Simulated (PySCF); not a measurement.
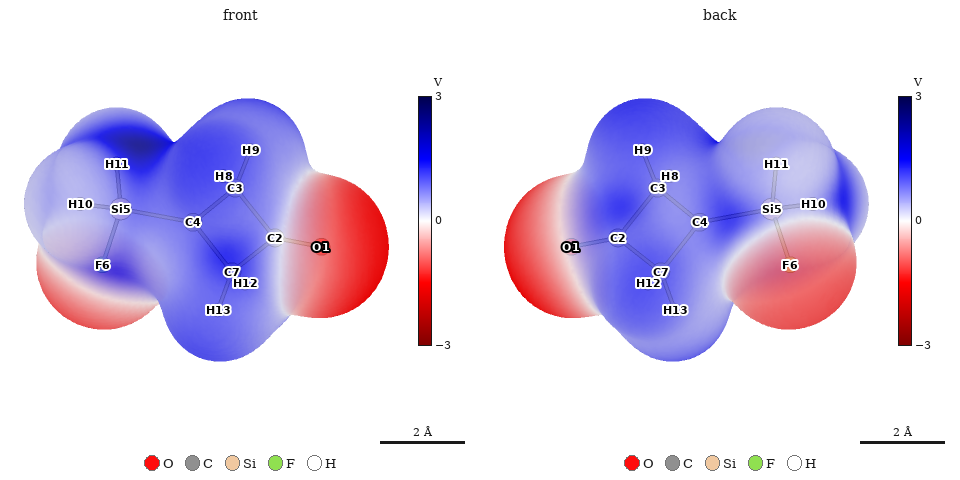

C₄H₆FOSi (SMILES O=C1C[C]([SiH2]F)C1) (doublet). The electrostatic potential painted on the density surface at 0.002 e/bohr³, seen from the front and from behind; the colour scale runs from red (negative) to blue (positive).

Geometry: GFN2-xTB.

The calculation used UKS B3LYP, pcH-1 on C F H O Si, non-relativistic, mean-field spin-orbit, GIAO (PySCF 2.14.0, density-fitted response routines).

Input file:

```
{"job": {"kind": "epr", "basis": "pcH-1"}, "charge": 0, "multiplicity": 2}
O     -3.009148     0.005149    -0.680673
C     -1.845881     0.013965    -0.409877
C     -0.832682     1.111768    -0.128379
C      0.198540     0.037494     0.050050
Si     1.999578     0.056790     0.430857
F      2.438009    -1.492077     0.510579
C     -0.791040    -1.060308    -0.217002
H     -0.669422     1.803597    -0.958240
H     -1.052315     1.716289     0.755086
H      2.822889     0.622938    -0.633106
H      2.313470     0.607569     1.745204
H     -0.980106    -1.744020     0.614153
H     -0.596280    -1.678670    -1.096379
```

Launched as:

```sh
OMP_NUM_THREADS=1 python probes_run.py task.json out
```

Q: Which sites attract a positive test charge, and which a negative one?

A: A positive charge is drawn to the negative regions and a negative charge to the positive ones. The most negative region (about −1.5 V) lies over O1, the most positive (about +2.2 V) over Si5. O1 is a likely acceptor of a hydrogen bond.

Cost: the PySCF run behind this (13 atoms in its input) needed 52 s of wall time on one thread of Arm Neoverse V2, with a peak memory of 0.95 GiB. The host was shared, so the time is rough.
